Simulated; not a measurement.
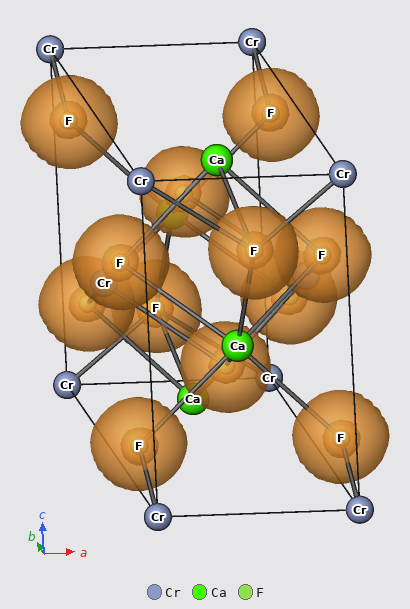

The picture shows: Ca2CrF4. Isosurface of the electron localisation function at 0.7 (orange), seen at an oblique angle. Core shells are left out. Sticks mark near contacts.

Space group P2₁/c; built by placing these elements on a known structure type; not relaxed (largest force 1.1 eV/Å); computed pressure about 4 GPa in this cell; computed without spin polarisation.

Theory: DFT, PAW plane waves, PBE.

In a PAW calculation such maps are meaningful between the atoms, not at the nuclei.

```yaml
crystal:
  lattice:
    - [3.44232, 0.00000, 0.00000]
    - [0.00000, 9.81803, 0.00000]
    - [-0.28961, 0.00000, 5.81739]
  atoms:
    - { symbol: Cr, position: [0.00000, 0.00000, 0.00000] }
    - { symbol: Cr, position: [0.00000, 0.50000, 0.50000] }
    - { symbol: Ca, position: [0.51280, 0.18260, 0.42720] }
    - { symbol: Ca, position: [0.48720, 0.68260, 0.07280] }
    - { symbol: Ca, position: [0.48720, 0.81740, 0.57280] }
    - { symbol: Ca, position: [0.51280, 0.31740, 0.92720] }
    - { symbol: F, position: [0.56270, 0.45070, 0.26190] }
    - { symbol: F, position: [0.43730, 0.95070, 0.23810] }
    - { symbol: F, position: [0.43730, 0.54930, 0.73810] }
    - { symbol: F, position: [0.56270, 0.04930, 0.76190] }
    - { symbol: F, position: [0.00610, 0.19220, 0.13670] }
    - { symbol: F, position: [0.99390, 0.69220, 0.36330] }
    - { symbol: F, position: [0.99390, 0.80780, 0.86330] }
    - { symbol: F, position: [0.00610, 0.30780, 0.63670] }
```

Question: Where are the electrons localised?

Answer: The ELF exceeds this value in eight regions wrapped around F (the valence shell of each), counted in one cell of 14 atoms. Any copies at cell faces, edges or corners count once.

Values along some short contacts:
Cr–F (2.05 Å): the ELF peaks at about 0.85 in the valence shell of F, 0.6 Å from its nucleus, and is about 0.05 at the midpoint (no localised pair shows between them). Ca–F (2.35 Å): the ELF is about 0.05 at the midpoint: no shared electron pair shows on this line.

The run behind this (14 atoms in its input) took 2.2 min of wall time on one thread (processor not recorded). The program was a development build.
